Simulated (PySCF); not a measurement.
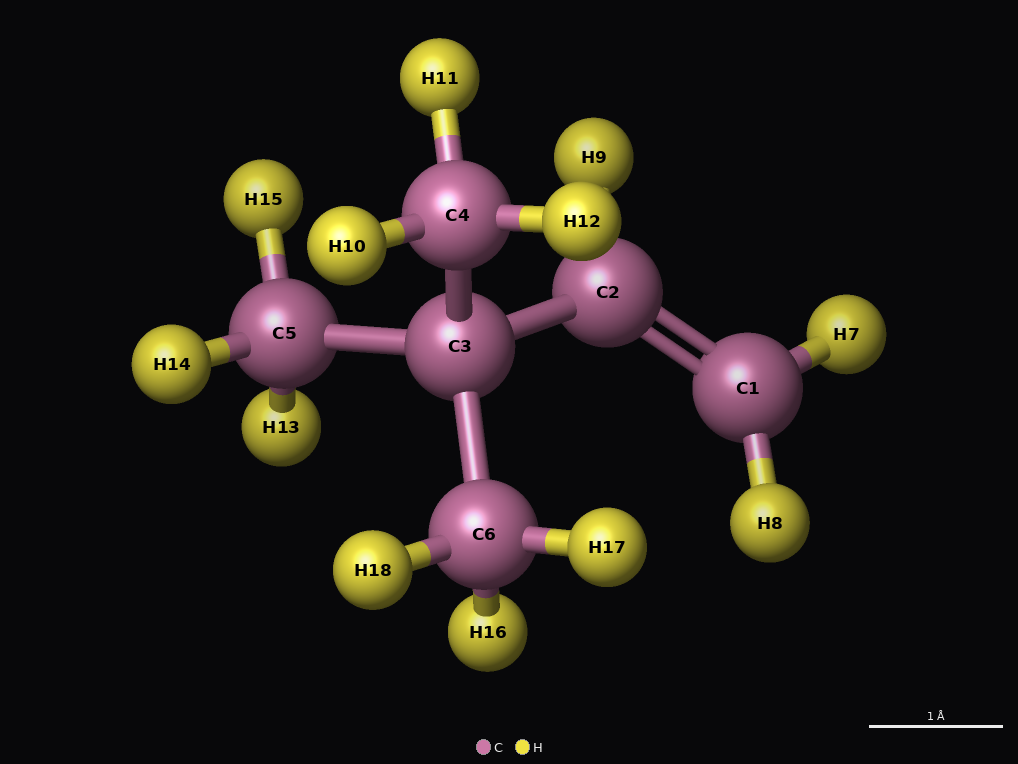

The geometry was computed by an optimisation with PBE0-D3(BJ)/def2-SVP. No frequency run is at hand to confirm it as a minimum.

Give the bond lengths. Leave out bonds to hydrogen.

```csv
bond,length (Å),order
C1–C2,1.333,double
C2–C3,1.511,single
C3–C4,1.535,single
C3–C5,1.535,single
C3–C6,1.527,single
```

Timing: the PBE0-D3(BJ)/def2-SVP geometry optimisation behind this (18 atoms in its input) needed 75 s on one thread (processor not recorded).
